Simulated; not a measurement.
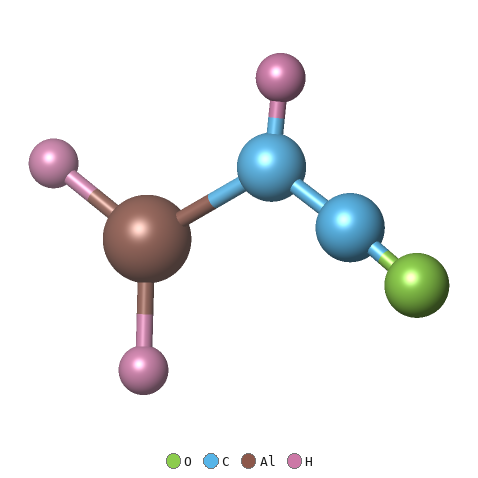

The computed structure is the end point of a PBE0-D4/def2-TZVP optimisation. No frequency run is at hand to confirm it as a minimum. Method: RKS PBE0-D4/def2-TZVPP.

Computed properties:

The species is C₂H₃AlO.
- HOMO energy (Kohn–Sham orbital): −7.43 eV
- LUMO energy (Kohn–Sham orbital): −1.46 eV
- HOMO–LUMO gap: 5.97 eV
- dispersion correction: −9.6 kJ/mol

Time and hardware: the PBE0-D4/def2-TZVPP run behind this (7 atoms in its input) took 2.2 s on 2 threads of Arm Neoverse V2. The host was shared, and the program was a development build.
